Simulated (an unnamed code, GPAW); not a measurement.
# Ballistic transport through a Pt chain with one Ni atom in line, from relaxation to T(E), part 2 of 4

How well does a Pt chain with one Ni atom in line conduct once its atoms have relaxed, and how much do cheaper levels lose?

GPAW 26.7.0 and the unnamed code; unnamed-code plane waves; relaxation of the junction with the lead ends held; PAW set soft_1 (the session's first sound run).

So far. Step 2 (Relaxing the atoms): The relaxation lowered the energy of the cell by 0.383 eV.

## (3) Plane-wave reference (PBE)

A plane-wave run comes first: its basis does not favour the atoms, so it serves as the reference for the orbital bases.

This step: unnamed-code plane waves; Landauer transmission by layers, zero bias; PAW set soft_1 (unnamed code).

File input.yaml:

```yaml
crystal:
  lattice:
    - [9.0, 0.0, 0.0]
    - [0.0, 9.0, 0.0]
    - [0.0, 0.0, 40.4934]
  atoms:
    - { symbol: Pt, position: [0.5, 0.5, 0.0296344589] }
    - { symbol: Pt, position: [0.5, 0.5, 0.0889033768] }
    - { symbol: Pt, position: [0.5, 0.5, 0.1481722947] }
    - { symbol: Pt, position: [0.5, 0.5, 0.2074412126] }
    - { symbol: Pt, position: [0.5, 0.5, 0.2667101305] }
    - { symbol: Pt, position: [0.5, 0.5, 0.3259790484] }
    - { symbol: Pt, position: [0.4978199721, 0.5535280671, 0.385459392] }
    - { symbol: Pt, position: [0.5013224402, 0.4646325208, 0.4438148036] }
    - { symbol: Ni, position: [0.4969999681, 0.5499150804, 0.500041671], spin: 1.0 }
    - { symbol: Pt, position: [0.5015215091, 0.4636951863, 0.5561821862] }
    - { symbol: Pt, position: [0.4967755383, 0.5529810141, 0.6145098168] }
    - { symbol: Pt, position: [0.5, 0.5, 0.6740209516] }
    - { symbol: Pt, position: [0.5, 0.5, 0.7332898695] }
    - { symbol: Pt, position: [0.5, 0.5, 0.7925587874] }
    - { symbol: Pt, position: [0.5, 0.5, 0.8518277053] }
    - { symbol: Pt, position: [0.5, 0.5, 0.9110966232] }
    - { symbol: Pt, position: [0.5, 0.5, 0.9703655411] }
magnetization:
  spin_polarized: true
kpoints:
  mp_grid: { grid: [1, 1, 2] }
hamiltonian:
  xc: pbe
  pseudopotentials: { kind: paw, paw: { folder: soft_1 } }
scf:
  occupations: { method: fermi_dirac, width: 0.1 }
output:
  transmission:
    leads: [[0, 1]]
    e_range: [-2, 2]
    de: 0.025
    kmesh: [1, 1]
    reduced_basis: true
  write_potential: true
  write_density: true
  volumetric_format: npy
  elf: true
```

Started as:

```sh
$ dft run input.yaml --threads 4 --pin off --max-ram 8192MiB --backend cpu --events-out ev --progress --plain --runs-dir out
```

Numbers of over 12 decimals in the logs are rounded to 6 here.

Log:

```text
[...]
Crystal: 17 atoms, lattice volume = 3279.965 Å³
Basis set: ecut = 420 eV, 64067 PW (Γ)
Bands: 185, of which v1, the nominal top of the filled ones, is band 153 counted from 1 (152 counted from 0)
Symmetry: 1 space group operations
[...]
k-points: 2
[...]
Starting moments: Σ|m| = 1 μB on 1 of 17 sites
[...]
SCF iter   1: F=—  HF=-206194.197142 eV  |F-HF|=—  |Δ(HF+E_count)|=         —  Δρ=1.42e-2 (↑1.33e-2 ↓1.42e-2)  dr2=3.17e1  dr2_m=5.93e-2  M=1.035 μB ∫|m|=1.223 μB  β_m=0.30  ethr=3.10e-3  ⟨swp⟩=8.0  Hψ=2981  notcnv=0  defer=12
[...]
SCF iter  17: F=-206190.988473 eV  HF=-206190.988473 eV  |F-HF|=3.09e-9  |Δ(HF+E_count)|=   1.80e-9  Δρ=2.61e-7 (↑1.30e-7 ↓2.61e-7)  dr2=3.73e-9  dr2_m=6.27e-10  M=2.928 μB ∫|m|=3.532 μB  ethr=6.36e-12  ⟨swp⟩=21.5  Hψ=3194  notcnv=0
SCF 1 converged in 17 iterations: F = -206190.988473 eV  dr2 = 3.73e-9
[...]
transmission: 100 of 600 steps passed
transmission: 150 of 600 steps passed
[...]
transmission: 600 of 600 steps passed
WARN: The output density's exchange-correlation potential varies sharply where the density is thin. Do not read a vacuum level from v_tot or v_xc, or from such a field of the output density. On a cell that repeats whose density bears no net charge and no dipole along the vacuum's axis use v_es (v_loc + v_h of the components); under efield.dipole_correction with no amplitude use v_es + v_field, which holds any externa [...]
SCF converged after 17 iterations
Magnetization: 2.9276 μB (154.4638 up, 151.5362 down)
Absolute magnetization: 3.5395 μB (∫|ρ↑−ρ↓|, with the PAW one-centre terms)
[...]
Per-site moments (μB) at R_I (Å): [(-0.021254, 0.990000), (0.013686, 0.990000), (0.031009, 0.990000), (-0.011607, 0.990000), (-0.049380, 0.990000), (0.00850905, 0.990000), (0.229861, 1.013243), (0.489655, 0.991248), (1.150054, 0.991012), (0.488770, 0.991012), (0.229751, 1.013389), (0.00873263, 0.990000), (-0.049328, 0.990000), (-0.011789, 0.990000), (0.030945, 0.990000), (0.013840, 0.990000), (-0.021156, 0.990000)]
Free energy (F): -206190.988473 eV
[...]
Internal energy: -206189.837434 eV  (E = F + TS)
E sigma→0 (E₀):  -206190.412953 eV
Entropy (-TS):   -1.151039 eV (-67.708 meV/atom)
Fermi energy:    -3.863955 eV
[...]
--- Band table (eV) ---
  k-point 0 ↑: bands = [... 149 lower, -4.2141, -4.1347, -4.0829, -4.0765, -3.9380, -3.8662, -3.7427, -3.7063, ... 28 higher]
  k-point 1 ↑: bands = [... 149 lower, -4.2519, -4.1058, -4.0900, -4.0301, -3.9763, -3.8796, -3.7410, -3.7308, ... 28 higher]
  k-point 0 ↓: bands = [... 149 lower, -3.9030, -3.8658, -3.8515, -3.8373, -3.7984, -3.7937, -3.7166, -3.5991, ... 28 higher]
  k-point 1 ↓: bands = [... 149 lower, -4.0141, -3.9834, -3.8931, -3.7567, -3.7477, -3.6600, -3.6589, -3.6244, ... 28 higher]
--- Transmission ---
  basis      : 717 plane waves across, 50 finite elements along
  points     : 1, standing for a mesh of 1 x 1
  filling    : by the input's occupations and mesh, since the crystals that have channels conduct as metals do. If one of these is a semiconductor, that mesh has misplaced its level
  energies   : 161 from -2.000000 to 2.000000 eV about the Fermi level, 0.025000 eV apart; the leads are filled to 0.000000 eV, and channels, transmission and decay are at 0.000000 eV
  crystal 0  : Pt1, at the sites [0, 1], period 2.4000 Å, over 28.80 Å; its Hamiltonian steps by up to 7.5 meV
    offset         : up to 0.0000 Å between an atom of the period and one for which it stands
    filled         : 1.4 meV under the level at which it is neutral
    channels       : 4.000000e0 up, 4.000000e0 down
    conductance    : 3.8262e14 S/m² at 300 K; may be off by some 0.0 % by where its bands' edges are placed, 0.0 % from the distance to neutral
  junction   : crystal 0 to crystal 0, 0.70 to 38.79 Å
    transmission   : 9.561896e-1 up, 3.159326e0 down
    error estimate : 1.780539e-4 up, 5.824303e-4 down from the reduction of the transverse basis, at the most 1.423088e-2 at -1.375000 eV
    conductance    : 1.9372e14 S/m² at 300 K (1.9369e14 on every other energy)
    error estimate : 0.0 % from the energy spacing and 0.0 % from band edges of the leads and from resonances (wavevectors taken as independent; lower de), 0.0 % from the reduction of the transverse basis, 1.6 % from the steps of its leads' Hamiltonians or their offsets (lay more layers), 0.0 % from the distance to neutral
    resistance     : 1.4049e-3 Ω µm² beyond half of each lead's own
```

It took 7.5 min on 4 threads of Arm Neoverse V1, shared host; peak memory 6.5 GiB.

This step gave:

* magnetization: 2.928 μB
* lead level: 0 eV from the Fermi level
* transmission at the Fermi level, spin up: 0.9562
* transmission at the Fermi level, spin down: 3.159
* lead channels, spin up: 4
* lead channels, spin down: 4
* step of the potential along the lead: 7.5 meV
* offset of the lead: 0 Å
* filling of the lead less its bulk value, in size: 1.4 meV
* conductance: 2.025 G₀

Each spin. Transmission, zone mean against energy, zero at the Fermi level:

```
energy (eV)  T, spin up  T, spin down
     -2.000        2.20          1.08
     -1.800        2.68          1.15
     -1.600        2.65          1.29
     -1.425        2.92          1.74
     -1.400        2.72          1.80
     -1.200        2.55          2.66
     -1.000        3.25          3.22
     -0.925        3.37          3.43
     -0.800        3.08          3.53
     -0.600        2.02          3.71
     -0.500        1.78          4.14
     -0.400        2.24          2.72
     -0.200        1.08          2.92
      0.000       0.956          3.16
      0.200       0.940          2.08
      0.400       0.920          1.93
      0.600       0.983          1.14
      0.800       0.998         0.958
      1.000       0.953         0.996
      1.200       0.891         0.954
      1.400       0.833         0.896
      1.600       0.785         0.840
      1.800       0.750         0.796
      2.000       0.732         0.765
```

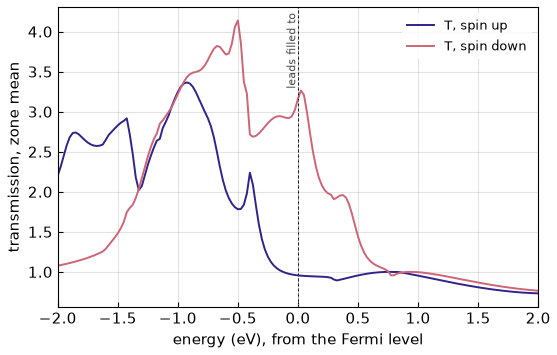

Transmission, zone mean against energy.

Each spin. Open channels, zone mean against energy, zero at the Fermi level:

```
energy (eV)  channels, spin up  channels, spin down
    -2.0000                  3                    3
    -1.7500                  3                    3
    -1.5000                  4                    4
    -1.2500                  6                    6
    -1.0000                  6                    6
    -0.7500                  6                    6
    -0.5000                  6                    6
    -0.2500                  4                    4
     0.0000                  4                    4
     0.2500                  4                    4
     0.5000                  3                    3
     0.7500                  3                    3
     1.0000                  1                    1
     1.2500                  1                    1
     1.5000                  1                    1
     1.7500                  1                    1
     2.0000                  1                    1
```

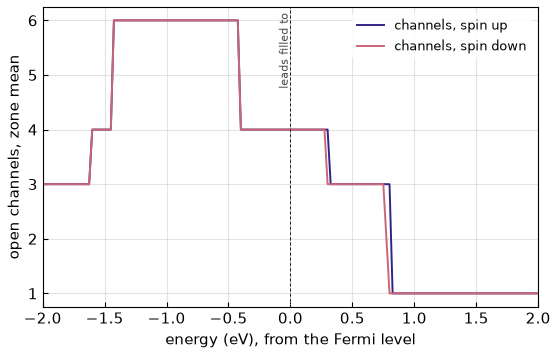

Open channels, zone mean, plotted against energy.

At 0.0000 eV from the Fermi level; k in fractions of b1, b2; points that symmetry leaves. k resolved, by row:

```
spin  k1  k2  weight  t_junction_0  channels_crystal_0
  up   0   0       1        0.9562                   4
  dn   0   0       1         3.159                   4
```

Crystal 0, spin up, k parallel (0, 0); distinct values, listed up to 1.5 1/Å. Im kz of the slowest decaying states against energy, zero at the Fermi level:

```
energy (eV)  decay 1 (Å⁻¹)  decay 2 (Å⁻¹)  decay 3 (Å⁻¹)  decay 4 (Å⁻¹)
     -2.000          0.385          0.616          0.616           1.40
     -1.500          0.229          0.230           1.35           1.35
     -1.000           1.30           1.30           1.33           1.44
     -0.500           1.25           1.25           1.28           1.40
      0.000          0.467          0.467           1.20           1.20
      0.500          0.197          0.646          0.646           1.15
      1.000          0.112          0.113          0.359          0.756
      1.500          0.192          0.193          0.454          0.833
      2.000          0.223          0.223          0.519          0.891
```

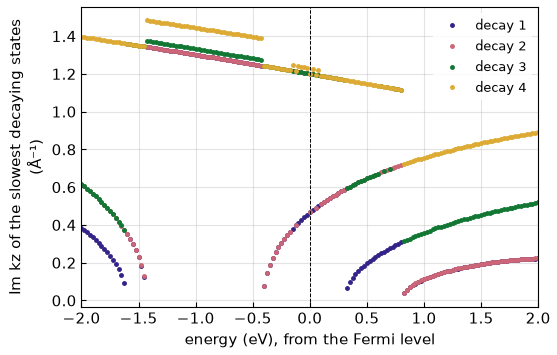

Im kz of the slowest decaying states against energy.

Crystal 0, spin up, k parallel (0, 0). Re kz of states that move upwards against energy, zero at the Fermi level:

```
energy (eV)  channel 1 (Å⁻¹)  channel 2 (Å⁻¹)  channel 3 (Å⁻¹)  channel 4 (Å⁻¹)  channel 5 (Å⁻¹)  channel 6 (Å⁻¹)
     -2.000           -0.642           -0.642            0.727                -                -                -
     -1.500           -0.545           -0.544            0.199            0.779                -                -
     -1.000           -0.452           -0.452            0.484            0.609            0.609            0.839
     -0.500           -0.361           -0.360            0.652            0.922             1.07             1.07
      0.000           -0.265           -0.264            0.766             1.06                -                -
      0.500           -0.152           -0.151            0.840                -                -                -
      1.000            0.895                -                -                -                -                -
      1.500            0.942                -                -                -                -                -
      2.000            0.985                -                -                -                -                -
```

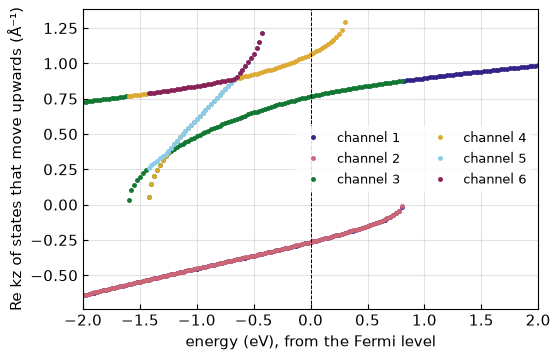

Re kz of states that move upwards against energy.

Crystal 0, spin dn, k parallel (0, 0); distinct values, listed up to 1.5 1/Å. Table of Im kz of the slowest decaying states by energy, zero at the Fermi level:

```
energy (eV)  decay 1 (Å⁻¹)  decay 2 (Å⁻¹)  decay 3 (Å⁻¹)  decay 4 (Å⁻¹)
    -2.0000          0.384          0.612          0.612           1.40
    -1.7500          0.233          0.467          0.468           1.37
    -1.5000          0.214          0.215           1.35           1.35
    -1.2500           1.33           1.33           1.36           1.47
    -1.0000           1.30           1.30           1.33           1.44
    -0.7500           1.28           1.28           1.31           1.42
    -0.5000           1.25           1.28           1.40              -
    -0.2500          0.313          0.313           1.23           1.26
     0.0000          0.472          0.472           1.20           1.23
     0.2500          0.574          0.574           1.17           1.17
     0.5000          0.200          0.649          0.649           1.15
     0.7500          0.295          0.709          0.709           1.12
     1.0000          0.118          0.120          0.361          0.758
     1.2500          0.166          0.167          0.413          0.800
     1.5000          0.195          0.196          0.455          0.835
     1.7500          0.214          0.215          0.490          0.866
     2.0000          0.225          0.225          0.520          0.893
```

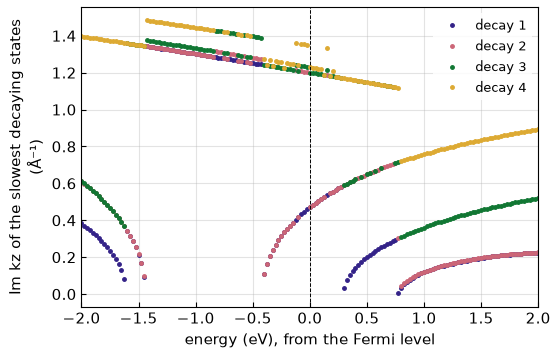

Im kz of the slowest decaying states against energy.

Crystal 0, spin dn, k parallel (0, 0). Table of Re kz of states that move upwards by energy, zero at the Fermi level:

```
energy (eV)  channel 1 (Å⁻¹)  channel 2 (Å⁻¹)  channel 3 (Å⁻¹)  channel 4 (Å⁻¹)  channel 5 (Å⁻¹)  channel 6 (Å⁻¹)
    -2.0000           -0.639           -0.638            0.728                -                -                -
    -1.7500           -0.589           -0.588            0.753                -                -                -
    -1.5000           -0.542           -0.540            0.202            0.780                -                -
    -1.2500           -0.495           -0.494            0.371            0.386            0.387            0.809
    -1.0000           -0.449           -0.448            0.485            0.617            0.617            0.840
    -0.7500           -0.403           -0.402            0.577            0.824            0.824            0.877
    -0.5000           -0.357           -0.356            0.653            0.924             1.08             1.08
    -0.2500           -0.310           -0.309            0.716            0.984                -                -
     0.0000           -0.261           -0.260            0.766             1.07                -                -
     0.2500           -0.208           -0.206            0.807             1.21                -                -
     0.5000           -0.146           -0.144            0.840                -                -                -
     0.7500          -0.0475          -0.0416            0.869                -                -                -
     1.0000            0.895                -                -                -                -                -
     1.2500            0.919                -                -                -                -                -
     1.5000            0.942                -                -                -                -                -
     1.7500            0.964                -                -                -                -                -
     2.0000            0.985                -                -                -                -                -
```

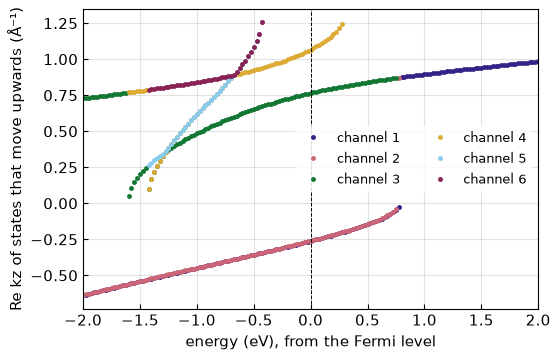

Re kz of states that move upwards, plotted against energy.

The electrostatic potential energy of an electron (with the applied field's), less the Fermi level, planar mean oscillates, so the rows of the table below give means over windows of 2.39 Å about each position, cut where the curve ends. Its first 14 maxima inside the range that stand out by 2 % of the span (Å: eV): 2.4: 5.72, 4.8: 5.72, 7.2: 5.71, 9.6: 5.70, 12.0: 5.69, 14.3: 5.66, 16.7: 5.53, 19.1: 5.37, 20.2: 4.72, 21.4: 5.37, 23.8: 5.53, 26.2: 5.66, 28.5: 5.69, 30.9: 5.70. Its first 14 minima: 1.3: 3.82, 3.7: 3.82, 6.0: 3.82, 8.4: 3.80, 10.8: 3.79, 13.2: 3.79, 15.6: 3.73, 18.0: 3.62, 20.0: 4.67, 20.5: 4.67, 22.5: 3.61, 24.9: 3.73, 27.3: 3.79, 29.7: 3.79.

Table of electrostatic potential energy of an electron (with the applied field's), less the Fermi level, planar mean by z; means over each step:

```
z (Å)  electrostatic potential energy of an electron (with the applied field's), less the Fermi level, planar mean (eV)
 1.20                                                                                                              4.76
 3.58                                                                                                              4.76
 5.97                                                                                                              4.76
 8.36                                                                                                              4.75
10.75                                                                                                              4.74
13.14                                                                                                              4.74
15.53                                                                                                              4.68
17.92                                                                                                              4.55
20.31                                                                                                              4.96
22.70                                                                                                              4.56
25.09                                                                                                              4.68
27.48                                                                                                              4.74
29.87                                                                                                              4.74
32.26                                                                                                              4.75
34.65                                                                                                              4.76
37.04                                                                                                              4.76
39.43                                                                                                              4.64
```

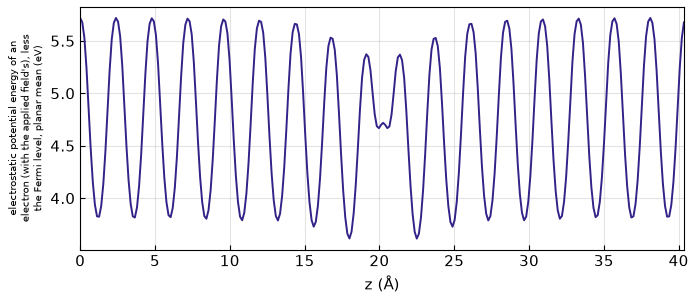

Electrostatic potential energy of an electron (with the applied field's), less the Fermi level, planar mean against z.

The valence density, planar mean (density) oscillates, so the rows of the table below give means over windows of 2.39 Å about each position, cut where the curve ends. Its first 14 maxima inside the range that stand out by 2 % of the span (Å: e/Å³): 1.3: 0.195, 3.7: 0.196, 6.0: 0.196, 8.4: 0.197, 10.8: 0.197, 13.2: 0.197, 15.6: 0.197, 18.0: 0.196, 20.2: 0.310, 22.5: 0.196, 24.9: 0.197, 27.3: 0.197, 29.7: 0.197, 32.1: 0.197. Its first 14 minima: 2.4: 0.0225, 4.8: 0.0225, 7.2: 0.0225, 9.6: 0.0226, 12.0: 0.0227, 14.3: 0.0222, 16.7: 0.0227, 19.3: 0.0182, 21.2: 0.0183, 23.8: 0.0227, 26.2: 0.0221, 28.5: 0.0227, 30.9: 0.0226, 33.3: 0.0225.

The valence density, planar mean by z; means over each step:

```
z (Å)  density (e/Å³)  rho spin (e/Å³)
 1.20          0.0929          -1.2e-4
 3.58          0.0929           7.8e-5
 5.97          0.0929           1.9e-4
 8.36          0.0929          -9.5e-5
10.75          0.0929          -2.9e-4
13.14          0.0929           1.4e-4
15.53          0.0930          0.00151
17.92          0.0933          0.00314
20.31          0.0947          0.00604
22.70          0.0934          0.00313
25.09          0.0930          0.00151
27.48          0.0929           1.4e-4
29.87          0.0928          -2.9e-4
32.26          0.0929          -9.9e-5
34.65          0.0929           1.8e-4
37.04          0.0929           8.2e-5
39.43           0.102          -1.4e-4
```

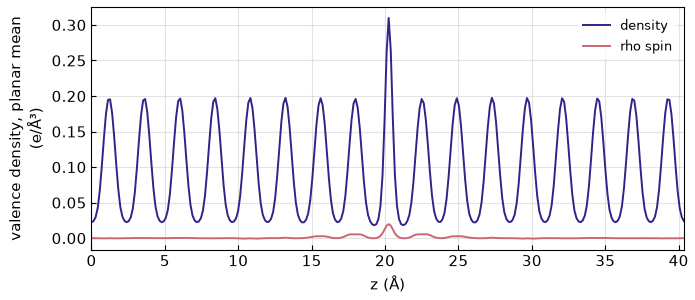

Valence density, planar mean, plotted against z.

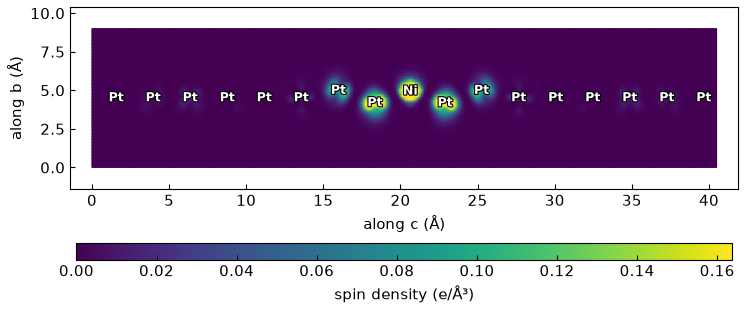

Spin density in the cb plane at fractional x = 0.497, with atoms of Pt and Ni within 0.2 Å of it.

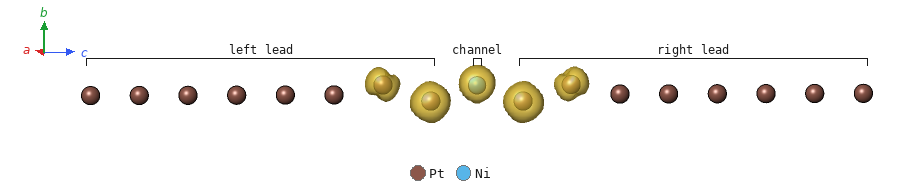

Surface of spin density = 0.031 e/Å³, which holds about 70 % of the integral of its size.

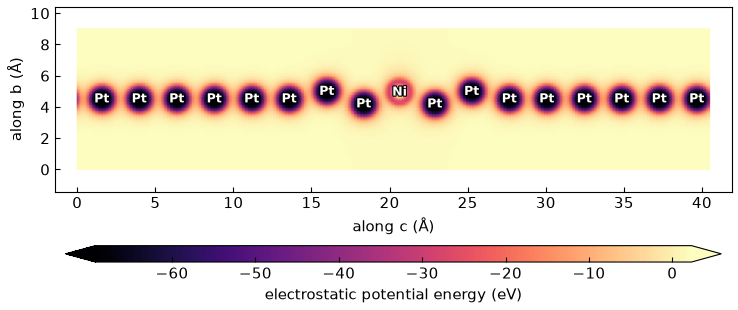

Electrostatic potential energy in the cb plane at fractional x = 0.497, with atoms of Pt and Ni within 0.2 Å of it. With pseudopotentials it is smooth inside the atoms' cores, unlike the true potential.

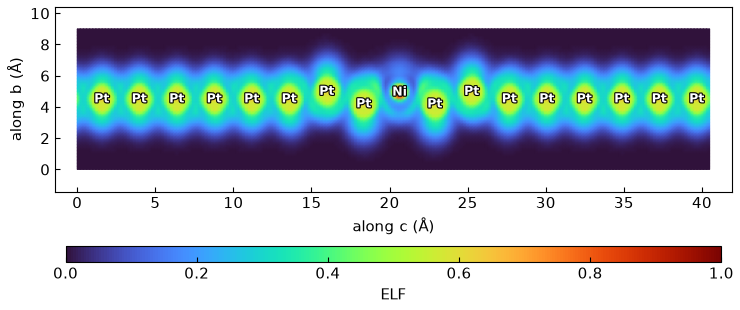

ELF in the cb plane at fractional x = 0.497, with atoms of Pt and Ni within 0.2 Å of it. It is the smooth field of the valence electrons, not physical close to the nuclei.

T at the Fermi level is 2.06 of 4 open channels a spin, without spin-orbit coupling, which is large for these atoms.

[end of part 2 of 4]

[Logs are printed without paths, hosts, clocks, repeated set-up lines and the standing remarks that a program may print on its own settings, such as how far it seeks lower states.]

[Hosts, paths, dates, database ids (printed as entryN), source tags and the programs' standing remarks are cut or masked in the printed files.]
